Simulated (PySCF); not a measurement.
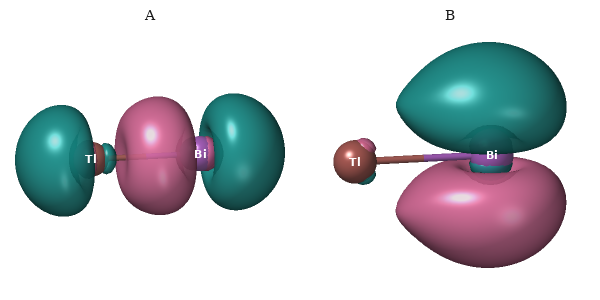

Figure 1: TlBi (triplet). Two frontier α-spin orbitals, each drawn at the value that holds 80 % of its norm (teal and pink are the two phases), in no order; of a degenerate pair one member is drawn.

Core potentials replace the inner electrons of Tl and Bi.

These are results of PBE0/cc-pVDZ(-PP), non-relativistic Hamiltonian with scalar-relativistic core potentials where named, at a bond length of 3.092 Å (PySCF 2.14.0), not measurements.

Q: Name the orbitals and rank them from lowest to highest energy.

A: Orbital B: π, occupied in this spin, −5.58 eV; mainly on Bi (95 %).
Orbital A: σ, occupied in this spin, −5.12 eV; shared between the atoms (Tl 35 %, Bi 65 %).
